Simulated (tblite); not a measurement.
**IPEA1-xTB run of C2H9CuSSi (Cu(SMe2)(SiH3))**

What is the solvation energy at fixed shape (GBSA, cs2) of C2H9CuSSi (Cu(SMe2)(SiH3)) at IPEA1-xTB? 

The results are computed with tblite 0.8.0.

3 further runs of the same task are left out: 3 set aside as unsound or not needed.

### Step 1. The structure to begin with

C2H9CuSSi: 14 atoms, total charge 0, spin state singlet. As SMILES, `C[S](C)->[Cu][SiH3]`. Geometry: a GFN2-xTB relaxation, a rough one for these elements and not checked as a minimum. This is one conformer, not always the lowest.

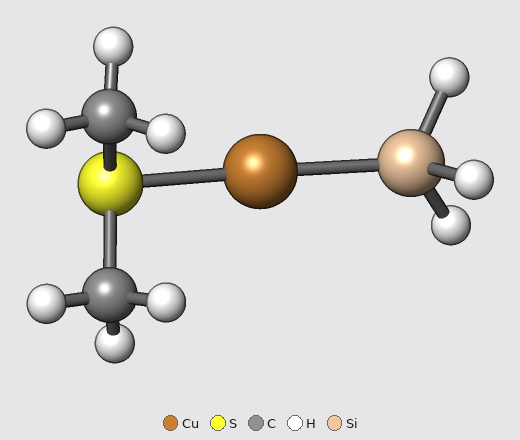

Viewed from a chosen angle; copper orange, sulfur yellow, carbon grey, hydrogen white, silicon light orange.

### Step 2. A calculation of the kind “dissociation” at IPEA1-xTB

Input file run.py:

```python
"""IPEA1-xTB bond snapping energies"""
import json
import numpy as np
from tblite.interface import Calculator

symbols = ["Cu", "S", "C", "C", "H", "H", "H", "H", "H", "H", "Si", "H", "H", "H"]
numbers = np.array([29, 16, 6, 6, 1, 1, 1, 1, 1, 1, 14, 1, 1, 1])
positions = np.array([
    [-0.832090, -0.173420, -0.878780],
    [-0.715200, -0.154220, 1.447060],
    [0.117610, 1.437510, 1.745390],
    [0.694410, -1.271190, 1.730700],
    [0.969410, 1.547020, 1.080110],
    [0.432710, 1.472160, 2.784680],
    [-0.607350, 2.222750, 1.552710],
    [1.518080, -1.013060, 1.070690],
    [0.994460, -1.190500, 2.772050],
    [0.353840, -2.280760, 1.521440],
    [-0.761240, -0.155570, -3.172320],
    [0.534780, 0.196430, -3.817140],
    [-1.649530, 0.772480, -3.920260],
    [-1.049880, -1.409620, -3.916350],
]) / 0.5291772  # angstrom to bohr

def run(atoms, charge, uhf):
    calc = Calculator("IPEA1-xTB", numbers[atoms], positions[atoms], charge=charge, uhf=uhf)
    calc.set("verbosity", 0)
    calc.add("spin-polarization", 1.0)
    return calc.singlepoint()

wfn = run(list(range(len(numbers))), 0, 0)
a, b = [0, 1, 2, 3, 4, 5, 6, 7, 8, 9, 10, 11, 13], [12]  # atoms on either side of the bond
channels = [[0, 1, 0, 1], [1, 0, -1, 0]]  # charge and unpaired electrons of a, then of b
print(f"whole molecule: E = {wfn.get('energy'):.8f} Eh")
print("fragment a:", " ".join(symbols[i] for i in a), "  fragment b:", " ".join(symbols[i] for i in b))
de = []
for qa, na, qb, nb in channels:
    ea, eb = run(a, qa, na).get("energy"), run(b, qb, nb).get("energy")
    de.append(float(ea + eb - wfn.get("energy")))
    print(f"a({qa:+d}, {na}) + b({qb:+d}, {nb}): E(a) = {ea:.6f}, E(b) = {eb:.6f} Eh, snapping energy {de[-1] * 2625.4996:.3f} kJ/mol")
out = {k: np.asarray(wfn.get(k)).tolist() for k in ("energy", "gradient", "charges", "dipole", "orbital-energies", "orbital-occupations")}
out.update(symbols=symbols, positions=(positions * 0.529177210903).tolist(), snap=de)
json.dump(out, open("results.json", "w"))
```

The run is started by

```bash
$ python run.py
```

What it wrote:

```text
whole molecule: E = -20.10154965 Eh
fragment a: Cu S C C H H H H H H Si H H   fragment b: H
a(+0, 1) + b(+0, 1): E(a) = -19.463301, E(b) = -0.422487 Eh, snapping energy 566.484 kJ/mol
a(+1, 0) + b(-1, 0): E(a) = -19.078760, E(b) = -0.620929 Eh, snapping energy 1055.086 kJ/mol
```

Run time: 0.5 s. Hardware: 1 thread of Intel Xeon at 2.50GHz (Skylake/Cascade Lake), shared host.

### Step 3. A calculation of the kind “dissociation” at IPEA1-xTB (GBSA cs2)

Input file input.xyz:

```xyz
14
start geometry
Cu    -0.832090    -0.173420    -0.878780
S     -0.715200    -0.154220     1.447060
C      0.117610     1.437510     1.745390
C      0.694410    -1.271190     1.730700
H      0.969410     1.547020     1.080110
H      0.432710     1.472160     2.784680
H     -0.607350     2.222750     1.552710
H      1.518080    -1.013060     1.070690
H      0.994460    -1.190500     2.772050
H      0.353840    -2.280760     1.521440
Si    -0.761240    -0.155570    -3.172320
H      0.534780     0.196430    -3.817140
H     -1.649530     0.772480    -3.920260
H     -1.049880    -1.409620    -3.916350
```

Input file run.py:

```python
import json
import numpy as np
from tblite.interface import Calculator
from tblite.interface import symbols_to_numbers

symbols = list(map(str, np.loadtxt("input.xyz", skiprows=2, usecols=0, dtype=str, ndmin=1)))
numbers = np.array(symbols_to_numbers(symbols))
positions = np.loadtxt("input.xyz", skiprows=2, usecols=(1, 2, 3), ndmin=2) / 0.5291772

def run(atoms, charge, uhf):
    calculator = Calculator("IPEA1-xTB", numbers[atoms], positions[atoms], charge=charge, uhf=uhf)
    calculator.set("verbosity", 0)
    calculator.add("spin-polarization", 1.0)
    calculator.add("gbsa-solvation", "cs2")
    return calculator.singlepoint()

result = run(list(range(len(numbers))), 0, 0)
a, b = [0, 1, 2, 3, 4, 5, 6, 7, 9, 10, 11, 12, 13], [8]  # atoms on either side of the bond
channels = [[0, 1, 0, 1], [1, 0, -1, 0]]  # charge and unpaired electrons of a, then of b
print(f"whole molecule: E = {result.get('energy'):.8f} Eh")
print("fragment a:", " ".join(symbols[i] for i in a), "  fragment b:", " ".join(symbols[i] for i in b))
de = []
for qa, na, qb, nb in channels:
    ea, eb = run(a, qa, na).get("energy"), run(b, qb, nb).get("energy")
    de.append(float(ea + eb - result.get("energy")))
    print(f"a({qa:+d}, {na}) + b({qb:+d}, {nb}): E(a) = {ea:.6f}, E(b) = {eb:.6f} Eh, snapping energy {de[-1] * 27.211386:.3f} eV")
out = {k: np.asarray(result.get(k)).tolist() for k in ("energy", "gradient", "charges", "dipole", "orbital-energies", "orbital-occupations")}
out.update(symbols=symbols, positions=(positions * 0.529177210903).tolist(), snap=de)
json.dump(out, open("results.json", "w"))
```

The run is started by

```bash
$ python run.py
```

What it wrote:

```text
whole molecule: E = -20.11388404 Eh
fragment a: Cu S C C H H H H H Si H H H   fragment b: H
a(+0, 1) + b(+0, 1): E(a) = -19.432040, E(b) = -0.419442 Eh, snapping energy 7.140 eV
a(+1, 0) + b(-1, 0): E(a) = -19.017042, E(b) = -0.744939 Eh, snapping energy 9.576 eV
```

It took 0.55 s on 1 thread of Intel Xeon at 2.50GHz (Skylake/Cascade Lake), shared host.

### Step 4. Results

At IPEA1-xTB:

| quantity | value |
| --- | --- |
| gas phase: total energy | -20.10155 Eh |
| gas phase: dipole moment | 10.52 D |
| gas phase: HOMO energy | -10.90 eV |
| gas phase: LUMO energy | -7.45 eV |
| gas phase: HOMO–LUMO gap | 3.45 eV |
| gas phase: largest force on an atom | 0.827 eV/Å |
| GBSA, cs2: total energy | -20.11388 Eh |
| GBSA, cs2: dipole moment | 11.34 D |
| GBSA, cs2: HOMO energy | -11.14 eV |
| GBSA, cs2: LUMO energy | -7.51 eV |
| GBSA, cs2: HOMO–LUMO gap | 3.63 eV |
| GBSA, cs2: largest force on an atom | 0.924 eV/Å |
| energy change from gas to solvent at fixed shape | -0.336 eV |

What this shows: The solvent model (GBSA, cs2) lowers the energy by 0.34 eV (−7.7 kcal/mol) at the same shape. The largest force (GBSA, cs2) is 0.92 eV/Å: the shape isn't a stationary point for this species at this level. The largest force (gas phase) is 0.83 eV/Å: the shape isn't a stationary point for this species at this level.
